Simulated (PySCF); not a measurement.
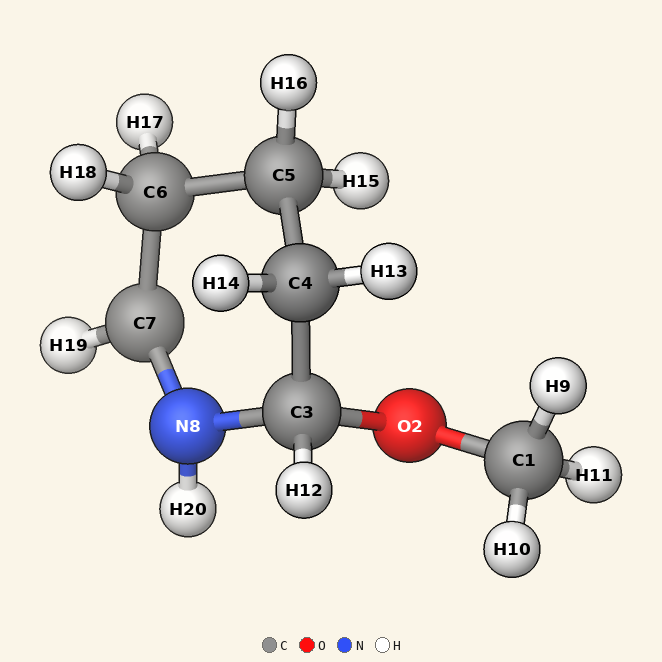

Charge 0, doublet. The geometry was computed by an optimisation with GFN2-xTB. No frequency run is at hand to confirm it as a minimum. Level of theory: UKS B3LYP, pcH-1 on C H N O, non-relativistic (PySCF 2.14.0). Fermi-contact and spin-dipolar terms alone, no spin-orbit part.

### Which nucleus has the largest dipolar (anisotropic) hyperfine coupling?

13C at C7: principal values −72.0, −71.1, 143.1 MHz.

List the isotropic and dipolar parts for the nuclei with the largest dipolar parts, one of each equivalent set.

```csv
atom,isotope,a_iso (MHz),dipolar part (MHz)
C7,13C,121.8,"−72.0, −71.1, 143.1"
H19,1H,−37.6,"−33.3, −1.2, 34.5"
N8,14N,9.9,"−10.8, −10.4, 21.2"
H20,1H,3.9,"−11.6, −6.4, 18.0"
H17,1H,26.2,"−5.5, −4.2, 9.7"
H18,1H,116.5,"−4.3, −3.1, 7.4"
H15,1H,−1.8,"−3.6, −2.6, 6.2"
H12,1H,4.1,"−3.6, −2.3, 5.9"
```

The PySCF run behind this (20 atoms in its input) took 59 s on one thread of Intel Xeon 6975P-C, with a peak memory of 0.99 GiB. The host was shared, so the time is rough.
